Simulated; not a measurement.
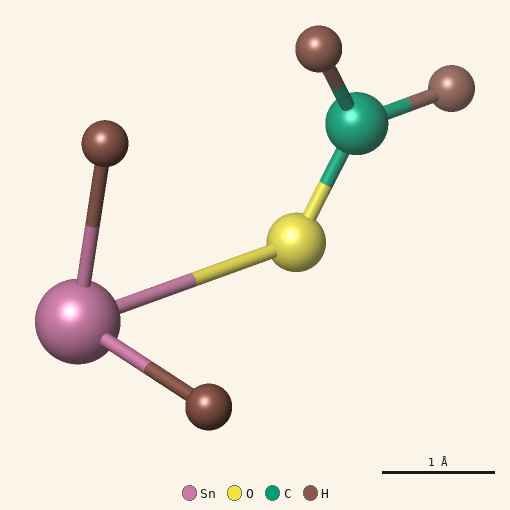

The picture shows a molecular structure as a ball-and-stick model. Every bond is drawn as one stick, whatever its order.

The geometry was computed by an optimisation with PBE0-D4/def2-TZVP.

What does the picture show?

The molecule is CH4OSn. The point group is C1. Coordination: 1 Sn trigonal pyramidal; 1 O bent; 1 C trigonal planar.

The parts below concern this one geometry. Atoms keep their numbers from picture to picture.

## Electronic properties

Level of theory: RKS PBE0-D4/def2-TZVP, core potentials on Sn.

Computed properties:

- dipole moment: 3.76 D
- harmonic zero-point energy: 106.5 kJ/mol
- dispersion correction: −9.9 kJ/mol

## Vibrations

Harmonic vibrations computed with RKS PBE0-D4/def2-TZVP, core potentials on Sn at a stationary point of the same level.

List the wavenumbers.

15 modes: 109, 177, 248, 281, 477, 555, 771, 1217, 1264, 1504, 1644, 1705, 1793, 2976, 3079 cm⁻¹.

## Charges

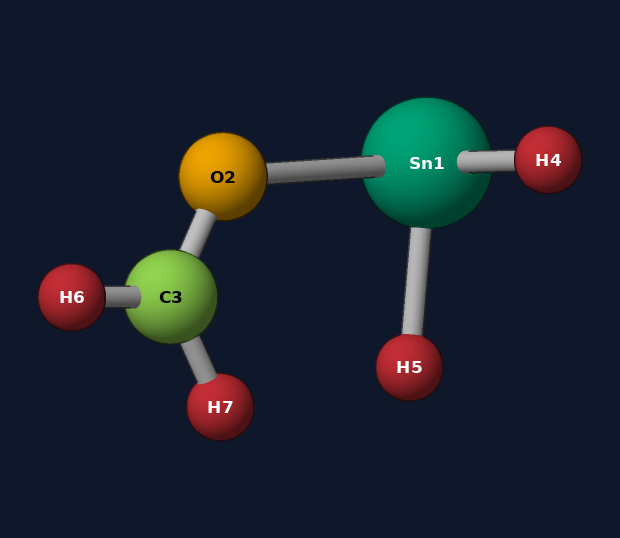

The questions are on Mulliken charges. Method: RKS PBE0-D4/def2-TZVP, core potentials on Sn.

Give the Mulliken charges atom by atom.

| atom | value (e) |
| --- | --- |
| Sn1 | 0.14 |
| O2 | −0.26 |
| C3 | 0.11 |
| H4 | −0.11 |
| H5 | −0.16 |
| H6 | 0.14 |
| H7 | 0.14 |

Mulliken values depend strongly on the basis set and can even reverse the polarity of a bond.

Wall times with 7 atoms in the input: PBE0-D4/def2-TZVP relaxation, 17 s; PBE0-D4/def2-TZVP vibrational analysis, 62 s. They ran on 4 threads of Arm Neoverse N1. Launch command: `dft run in.yaml --threads 4 --pin off --events-out ev --progress --plain --max-ram 9574MiB`. Each time covers all that its run computed. The hosts were shared, so the times are rough. The program was a development build.
